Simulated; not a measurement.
# Run report: BNH$_{4}$, nudged elastic band

- system: BNH$_{4}$
- method: RKS B3LYP/def2-SVPD

One setting was made poor on purpose. It belongs to a series of runs on one base structure; here: band between the two ends. Figures and captions count atoms from 1; the log counts them from 0 in places.

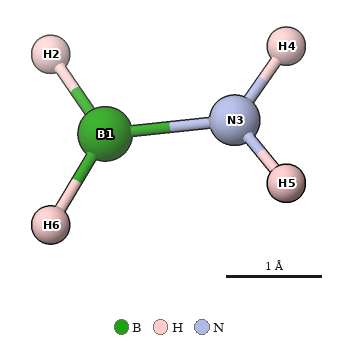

Figure 1. The input geometry (ball-and-stick view, seen at a tilt; atoms are numbered from 1 in the order of the input).

Key numbers

- outcome: converged
- highest image above the start: 4.893 eV
- highest image above the end: 0.376 eV
- hardware: 1 thread of Intel Xeon (Granite Rapids), 32 GiB of memory available, shared host
- wall time: 56 s
- peak memory: 0.14 GiB

Remarks

A deliberately poor setting: spring. Whether the highest image is a saddle point, and of what order, was not checked.

Input file
```yaml
crystal:
  periodic: [false, false, false]
  atoms:
    - { symbol: B, position_ang: [0.302551, -0.036414, 0.281077] }
    - { symbol: H, position_ang: [-0.016453, -0.678559, 1.248572] }
    - { symbol: "N", position_ang: [1.647511, 0.037538, -0.067699] }
    - { symbol: H, position_ang: [2.381526, -0.423943, 0.452931] }
    - { symbol: H, position_ang: [1.985573, 0.557949, -0.86624] }
    - { symbol: H, position_ang: [-0.509408, 0.543429, -0.393237] }
basis:
  gaussian: { orbitals: def2-SVPD }
hamiltonian:
  xc: b3lyp
neb:
  order_check: false
  images: 7
  f_tol: 0.05
  max_iterations: 60
  spring: 50.0
  final_atoms:
    - { symbol: B, position_ang: [-0.30676973, -0.0829764, 0.06669409] }
    - { symbol: H, position_ang: [1.51174987, -0.16311097, 1.36565667] }
    - { symbol: "N", position_ang: [1.32170945, -0.03504973, 0.37358984] }
    - { symbol: H, position_ang: [1.68961349, -0.86977539, -0.10444244] }
    - { symbol: H, position_ang: [1.86022159, 0.77733083, 0.03226725] }
    - { symbol: H, position_ang: [-0.28522466, 0.37358166, -1.0783614] }
  initial_path:
    images:
      - { positions_ang: [[0.302551, -0.036414, 0.281077], [-0.016453, -0.678559, 1.248572], [1.647511, 0.037538, -0.067699], [2.381526, -0.423943, 0.452931], [1.985573, 0.557949, -0.86624], [-0.509408, 0.543429, -0.393237]] }
      - { positions_ang: [[0.22683394, -0.01859753, 0.21298568], [0.16160662, -0.50192409, 1.2393881], [1.6705811, 0.02113726, -0.004946], [2.32838738, -0.55966873, 0.32523867], [2.04488519, 0.6353533, -0.67810809], [-0.64099422, 0.42369979, -0.43915435]] }
      - { positions_ang: [[0.15111687, -0.00078106, 0.14489435], [0.33966624, -0.32528918, 1.2302042], [1.6936512, 0.00473651, 0.057807], [2.27524875, -0.69539446, 0.19754633], [2.10419737, 0.71275761, -0.48997618], [-0.77258044, 0.30397059, -0.48507171]] }
      - { positions_ang: [[0.07539981, 0.01703541, 0.07680303], [0.51772587, -0.14865427, 1.2210203], [1.7167213, -0.01166423, 0.12056001], [2.22211013, -0.83112019, 0.069854], [2.16350956, 0.79016191, -0.30184427], [-0.90416666, 0.18424138, -0.53098906]] }
      - { positions_ang: [[-0.00031725, 0.03485187, 0.00871171], [0.69578549, 0.02798064, 1.21183639], [1.73979139, -0.02806497, 0.18331301], [2.1689715, -0.96684593, -0.05783833], [2.22282174, 0.86756621, -0.11371237], [-1.03575288, 0.06451217, -0.57690642]] }
      - { positions_ang: [[-0.07693037, 0.00539481, 0.0232073], [0.89977658, -0.01979226, 1.25029146], [1.63527091, -0.02981116, 0.23088222], [2.049132, -0.94257829, -0.06948936], [2.13217171, 0.84500737, -0.07721746], [-0.84812082, 0.14177954, -0.70227016]] }
      - { positions_ang: [[-0.15354349, -0.02406226, 0.0377029], [1.10376768, -0.06756516, 1.28874653], [1.53075042, -0.03155735, 0.27845142], [1.9292925, -0.91831066, -0.08114038], [2.04152167, 0.82244852, -0.04072256], [-0.66048877, 0.21904691, -0.82763391]] }
      - { positions_ang: [[-0.23015661, -0.05351933, 0.05219849], [1.30775877, -0.11533807, 1.3272016], [1.42622993, -0.03330354, 0.32602063], [1.80945299, -0.89404303, -0.09279141], [1.95087163, 0.79988968, -0.00422766], [-0.47285672, 0.29631428, -0.95299765]] }
      - { positions_ang: [[-0.30676973, -0.0829764, 0.06669409], [1.51174987, -0.16311097, 1.36565667], [1.32170945, -0.03504973, 0.37358984], [1.68961349, -0.86977539, -0.10444244], [1.86022159, 0.77733083, 0.03226725], [-0.28522466, 0.37358166, -1.0783614]] }
```

Command:
```bash
dft run input.yaml --threads 1 --pin off --max-ram 2048MiB --backend cpu --events-out ev --progress --plain --runs-dir out
```

What the program printed
```
Engine: dft, x86_64-unknown-linux-gnu
Functional definition: B3LYP
  parameter a0 = 0.2
  parameter ax = 0.72
  parameter ac = 0.81
  exchange = (1 - a0 - ax)*slater_x + ax*b88_x + a0*exact_x
  correlation = (1 - ac)*vwn_rpa_c + ac*lyp_c
590 factors; their error is unknown
mean field evaluation 1: about -2226.1545 eV, gradient 4.9e1 eV
mean field evaluation 2: about -2219.4490 eV, gradient 7.2e1 eV
mean field evaluation 4: about -2231.1444 eV, gradient 2.3e0 eV
mean field evaluation 8: about -2231.1607 eV, gradient 1.3e-2 eV
mean field -2231.15095395 eV, -81.9932852291 hartree, gradient 3.0e-5 eV, S^2 0.000000; 0 other end points of the search recorded, 0 dependent functions left out
the calculation of the forces begins
reference -2231.15115075 eV, -81.9932924613 hartree; 8, 8 occupied and 64, 64 virtual orbitals, 590 factors
590 factors; their error is unknown
mean field evaluation 16: about -2222.7392 eV, gradient 4.1e1 eV
mean field -2226.63434704 eV, -81.8273029868 hartree, gradient 6.1e-5 eV, S^2 0.000000; 0 other end points of the search recorded, 0 dependent functions left out
[... from here on the field's lines of each further geometry are left out, up to the last ...]
NEB iter   1: max|band force component| = 6.604e0 eV/Å  barrier→ = 6.3377 eV  barrier← = 1.8211 eV  Δτ_max = 0.2000 Å  (247 SCF iters)
NEB iter   2: max|band force component| = 3.463e0 eV/Å  barrier→ = 5.2936 eV  barrier← = 0.7770 eV  Δτ_max = 0.2000 Å  (234 SCF iters)
NEB iter   3: max|band force component| = 2.982e0 eV/Å  barrier→ = 5.1579 eV  barrier← = 0.6413 eV  Δτ_max = 0.1964 Å  (232 SCF iters)
NEB iter   4: max|band force component| = 2.334e0 eV/Å  barrier→ = 5.0655 eV  barrier← = 0.5489 eV  Δτ_max = 0.1950 Å  (225 SCF iters)
NEB iter   5: max|band force component| = 2.299e0 eV/Å  barrier→ = 5.2049 eV  barrier← = 0.6883 eV  Δτ_max = 0.1941 Å  (222 SCF iters)
NEB iter   6: max|band force component| = 1.325e0 eV/Å  barrier→ = 4.9578 eV  barrier← = 0.4412 eV  Δτ_max = 0.0903 Å  (219 SCF iters)
NEB iter   7: max|band force component| = 1.482e0 eV/Å  barrier→ = 4.7598 eV  barrier← = 0.2432 eV  Δτ_max = 0.0445 Å  (206 SCF iters)
NEB iter   8: max|band force component| = 8.137e-1 eV/Å  barrier→ = 4.7389 eV  barrier← = 0.2223 eV  Δτ_max = 0.0452 Å  (206 SCF iters)
NEB iter   9: max|band force component| = 1.238e0 eV/Å  barrier→ = 4.7780 eV  barrier← = 0.2614 eV  CI = image 4  Δτ_max = 0.0888 Å  (198 SCF iters)
NEB iter  10: max|band force component| = 1.397e0 eV/Å  barrier→ = 4.9082 eV  barrier← = 0.3916 eV  CI = image 4  Δτ_max = 0.0329 Å  (207 SCF iters)
NEB iter  11: max|band force component| = 4.118e-1 eV/Å  barrier→ = 4.8945 eV  barrier← = 0.3779 eV  CI = image 4  Δτ_max = 0.0170 Å  (208 SCF iters)
NEB iter  12: max|band force component| = 7.560e-2 eV/Å  barrier→ = 4.8930 eV  barrier← = 0.3764 eV  CI = image 4  Δτ_max = 0.0054 Å  (200 SCF iters)
the calculation of the forces begins
reference -2226.62147487 eV, -81.8268299433 hartree; 8, 8 occupied and 64, 64 virtual orbitals, 590 factors
590 factors; their error is unknown
mean field -2226.25821459 eV, -81.8134803742 hartree, gradient 1.3e-5 eV, S^2 0.000000; 1 other end points of the search recorded, 0 dependent functions left out
the calculation of the forces begins
reference -2226.25844904 eV, -81.8134889901 hartree; 8, 8 occupied and 64, 64 virtual orbitals, 590 factors
NEB iter  13: max|band force component| = 3.474e-2 eV/Å  barrier→ = 4.8927 eV  barrier← = 0.3761 eV  CI = image 4  Δτ_max = 0.0000 Å  (373 SCF iters)
```

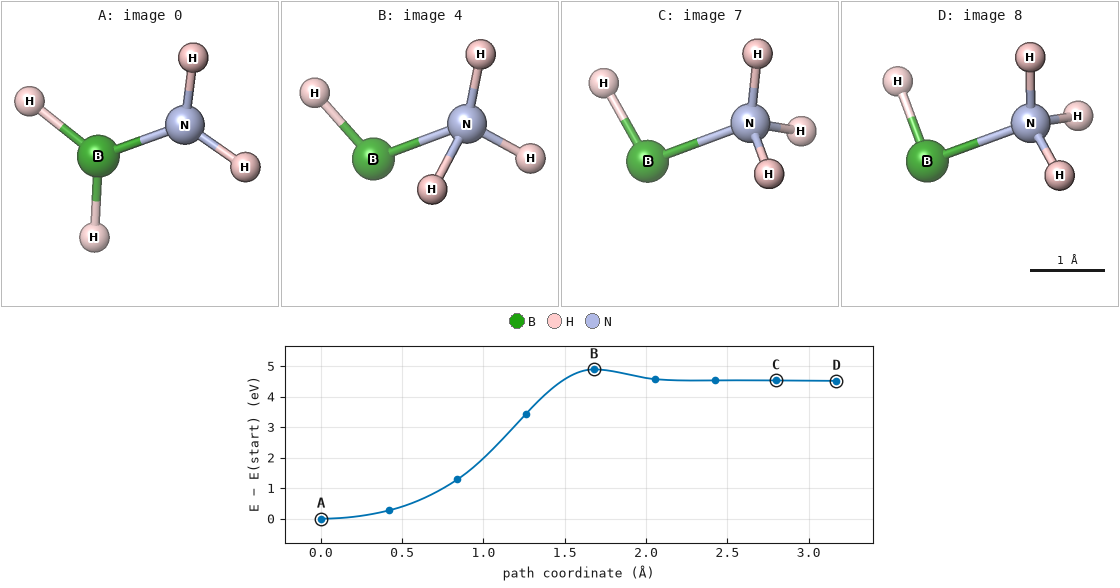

Figure 2. Images of the last band (counted from 0; ball-and-stick, seen at a tilt) above the energy along the path; the line is a cubic interpolation that uses the forces. The highest image is number 4, 4.893 eV above the start and 0.376 eV above the end (the climbing image); the end lies 4.517 eV above the start. The path is 3.17 Å long. The band converged in 13 iterations.

```
Total energy: -2226.25844904 eV, -81.8134889901 hartree
Atom 0 at    -0.033048    -0.402656     0.029756 Å, force     0.002556     0.016811     0.007968 eV/Å
Atom 1 at     0.933052    -0.018475     1.155034 Å, force    -0.007618    -0.005564    -0.030616 eV/Å
Atom 2 at     1.442180    -0.037334     0.110948 Å, force     0.002779    -0.009556     0.030172 eV/Å
Atom 3 at     2.102213    -0.780287     0.328783 Å, force     0.005628     0.007445    -0.006536 eV/Å
Atom 4 at     1.917600     0.758153    -0.364110 Å, force    -0.005316    -0.003940    -0.002945 eV/Å
Atom 5 at    -0.570698     0.480600    -0.605007 Å, force     0.001971    -0.005196     0.001958 eV/Å
Dipole moment:     0.890236     0.388773    -0.103989 e Å
this run last wrote the band of iteration 13 to [file]
```

The last band as extended XYZ (Å, eV, eV/Å)
```
6
Properties=species:S:1:pos:R:3:forces:R:3 image=0 energy=-2231.15095
B     0.3026   -0.0364    0.2811   -0.0072  -0.0005   0.0010
H    -0.0165   -0.6786    1.2486    0.0028   0.0058  -0.0084
N     1.6475    0.0375   -0.0677   -0.0114  -0.0009   0.0037
H     2.3815   -0.4239    0.4529    0.0066  -0.0052   0.0063
H     1.9856    0.5579   -0.8662    0.0019   0.0060  -0.0089
H    -0.5094    0.5434   -0.3932    0.0073  -0.0050   0.0062
6
Properties=species:S:1:pos:R:3:forces:R:3 image=1 energy=-2230.87786
B     0.2769   -0.0502    0.2267    0.2000   0.2772   0.2290
H     0.1619   -0.5310    1.3161   -0.8395  -0.5530  -0.0058
N     1.6192   -0.0107   -0.1292    0.1548   0.1297   0.0510
H     2.2687   -0.5684    0.4067    0.2960   0.3322   0.1025
H     2.0386    0.7072   -0.6970    0.1248  -0.2583  -0.6391
H    -0.5740    0.4530   -0.4678    0.0640   0.0721   0.2624
6
Properties=species:S:1:pos:R:3:forces:R:3 image=2 energy=-2229.86560
B     0.2155   -0.1295    0.1604    1.0037   1.2772   0.6523
H     0.4106   -0.3649    1.3179   -2.3211  -1.3432   0.6901
N     1.5752   -0.0512   -0.1455    0.5805  -0.1316  -0.9703
H     2.1774   -0.6725    0.3753    0.4210   0.5887   0.2653
H     2.0038    0.7799   -0.5085    0.4309  -0.1310  -1.0910
H    -0.5912    0.4383   -0.5443   -0.1150  -0.2602   0.4536
6
Properties=species:S:1:pos:R:3:forces:R:3 image=3 energy=-2227.72597
B     0.1016   -0.2652    0.0972    1.8213   1.9385   1.4205
H     0.6739   -0.1974    1.2460   -3.3500  -1.9039   1.2871
N     1.5105   -0.0426   -0.0404    0.9465  -0.1016  -2.2045
H     2.1263   -0.7433    0.3497    0.3336   0.5470   0.4503
H     1.9582    0.7805   -0.4052    0.5098  -0.0143  -1.2462
H    -0.5793    0.4680   -0.5917   -0.2613  -0.4658   0.2928
6
Properties=species:S:1:pos:R:3:forces:R:3 image=4 energy=-2226.25821
B    -0.0330   -0.4027    0.0298    0.0026   0.0168   0.0080
H     0.9331   -0.0185    1.1550   -0.0076  -0.0056  -0.0306
N     1.4422   -0.0373    0.1109    0.0028  -0.0096   0.0302
H     2.1022   -0.7803    0.3288    0.0056   0.0074  -0.0065
H     1.9176    0.7582   -0.3641   -0.0053  -0.0039  -0.0029
H    -0.5707    0.4806   -0.6050    0.0020  -0.0052   0.0020
6
Properties=species:S:1:pos:R:3:forces:R:3 image=5 energy=-2226.57639
B    -0.1245   -0.4903   -0.1369   -0.1385  -0.1961  -0.2690
H     1.1351    0.1148    1.1784    0.3569   0.2856   0.0358
N     1.4008   -0.0690    0.1934   -0.0680  -0.0387   0.1538
H     2.0430   -0.8565    0.2616   -0.0614  -0.0684  -0.0857
H     1.8900    0.7380   -0.2443   -0.0896  -0.0182   0.1673
H    -0.5531    0.5629   -0.5969    0.0006   0.0359  -0.0021
6
Properties=species:S:1:pos:R:3:forces:R:3 image=6 energy=-2226.61874
B    -0.2076   -0.4280   -0.1074    0.0040  -0.0023  -0.0055
H     1.3559    0.0725    1.2859   -0.0252   0.0008  -0.0124
N     1.3747   -0.0526    0.2687    0.0088  -0.0016  -0.0046
H     1.9163   -0.9053    0.1243    0.0118  -0.0007   0.0118
H     1.8762    0.7476   -0.1559    0.0028  -0.0041  -0.0096
H    -0.5241    0.5657   -0.7602   -0.0022   0.0080   0.0202
6
Properties=species:S:1:pos:R:3:forces:R:3 image=7 energy=-2226.62124
B    -0.2629   -0.2837   -0.0097   -0.0049   0.0129   0.0154
H     1.4540   -0.0447    1.3407    0.0152  -0.0094   0.0054
N     1.3499   -0.0315    0.3264   -0.0054   0.0033   0.0070
H     1.7858   -0.9040    0.0084   -0.0113   0.0042  -0.0148
H     1.8820    0.7669   -0.0628   -0.0023   0.0062   0.0080
H    -0.4175    0.4970   -0.9476    0.0087  -0.0172  -0.0210
6
Properties=species:S:1:pos:R:3:forces:R:3 image=8 energy=-2226.63435
B    -0.3068   -0.0830    0.0667    0.0137   0.0003   0.0032
H     1.5117   -0.1631    1.3657   -0.0052  -0.0007  -0.0163
N     1.3217   -0.0350    0.3736   -0.0033  -0.0093   0.0176
H     1.6896   -0.8698   -0.1044   -0.0036   0.0016   0.0029
H     1.8602    0.7773    0.0323    0.0010   0.0074  -0.0041
H    -0.2852    0.3736   -1.0784   -0.0026   0.0007  -0.0032
```
